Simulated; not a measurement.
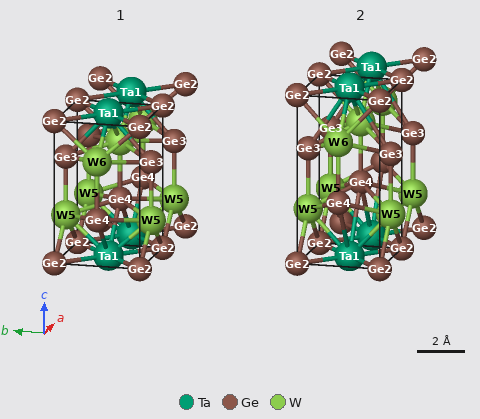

Two geometries of crystalline TaGe3W2 (a generated structure, set up in P-4m2) (coarse preliminary run), drawn at one scale. One is the start of a relaxation, the other its converged end. A ball-and-stick model of the cell of the calculation, repeated 2 × 1 × 1 with one cell outlined, seen from a free direction.

These are results of DFT PBE, scalar-relativistic, plane waves, PAW, not measurements. (plane-wave cutoff 420 eV; k-point mesh 4 × 4 × 4; occupations gaussian; smearing width 0.1 eV; no spin polarisation; cell and atoms relaxed; force threshold 0.04 eV/Å; at most 70 steps)

### Which of the two is the end point?

Structure 2 is the relaxed one. The energy falls by 1.481 eV per cell of the calculation in 7 accepted moves (9 points after the start). Largest force component: 3.5 eV/Å at the start, 0.023 eV/Å at the end. The pressure goes from 24.60 to −0.27 GPa. The SCF was repeated twice at an unchanged geometry on a basis and grid sized afresh for the cell, which shifted the energy by 33.5 meV per cell of the calculation at most. The largest moves relative to the cell, 0.40 Å, are those of Ge3 and Ge4. Ge4 goes along +c. By element the largest moves are Ge 0.40 Å, W 0.02 Å. Ta stays in place. Cell: a = b 3.839 → 3.714 Å (−3.3 %), c 6.387 → 7.564 Å (+18.4 %). Volume +10.8 %. Among the contacts that change: Ta1–Ge3 2.824 → 3.405 Å, Ta1–W5 2.568 → 2.729 Å, Ge2–W5 2.568 → 2.729 Å, Ge3–W5 2.609 → 2.710 Å. The space group stays P-4m2 (No. 115). The run took 87 s on 1 thread of Arm Neoverse V2 (shared host), peak memory 0.39 GiB.

Limits of the set-up: the k-point mesh may be coarse for a cell with partly filled bands.
